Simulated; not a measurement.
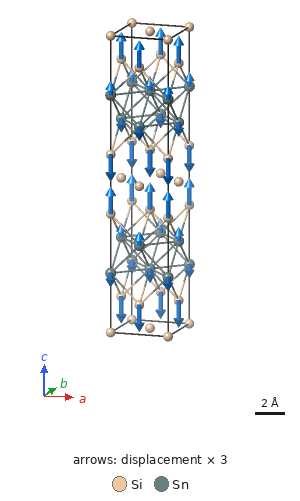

A relaxation of a crystal of Si$_{3}$Sn$_{2}$ (a generated structure, set up in Fmmm) (coarse preliminary run). The starting structure is drawn; blue arrows show the displacements (the part carried along by the change of the cell is left out), 3 times their true length.

A ball-and-stick model of the conventional cell (4 times the calculation's cell), seen slightly off an axis. Lengths and directions refer to the drawn axes.

These are results of an electronic-structure code, DFT PBE, scalar-relativistic, plane waves, PAW, not measurements. Set-up: plane-wave cutoff 420 eV; k-point mesh 6 × 6 × 6; occupations gaussian; smearing width 0.1 eV; no spin polarisation; cell and atoms relaxed; force threshold 0.04 eV/Å; at most 70 steps.

> Atoms of which element are displaced furthest, and by how much?

Silicon: up to 0.65 Å, against 0.34 Å for tin.

> What happened in the run?

The largest moves relative to the cell, 0.65 Å, are those of Si atoms. Largest moves by element: Si 0.65 Å, Sn 0.34 Å. The drawn cell changes as follows: a 4.229 → 4.162 Å (−1.6 %), b 4.551 → 4.672 Å (+2.7 %), c 21.145 → 20.891 Å (−1.2 %); the volume changes by −0.2 %. Some distances before and after: Si–Si 4.229 → 2.876 Å, Sn–Sn 3.106 → 3.627 Å, Sn–Sn 2.990 → 3.468 Å, Si–Si 2.990 → 2.530 Å. Among the angles between lasting bonds that change: Sn–Sn–Sn 94.2° → 96.6°, Sn–Sn–Sn 85.8° → 83.4°. The space group stays Fmmm (No. 69). The energy falls by 328 meV per atom in 6 accepted moves (8 points after the start). The largest force component goes from 1.7 to 0.018 eV/Å. The pressure goes from 2.65 to 0.04 GPa. The line search rejected the trial step at point 4 of the run. The SCF was repeated once at an unchanged geometry on a basis and grid sized afresh for the cell, which shifted the energy by less than 0.05 meV per atom at most.

Timing: the PBE cell relaxation behind this (5 atoms in its input) took 2.9 min on one thread of Intel Xeon at 2.5 GHz (Skylake/Cascade Lake), with a peak memory of 0.46 GiB. The command was `dft run input.yaml --threads 1 --pin off --max-ram 2560MiB --backend cpu --events-out ev --progress --plain --runs-dir out`. The host was shared, so the time is rough. The program was a development build.
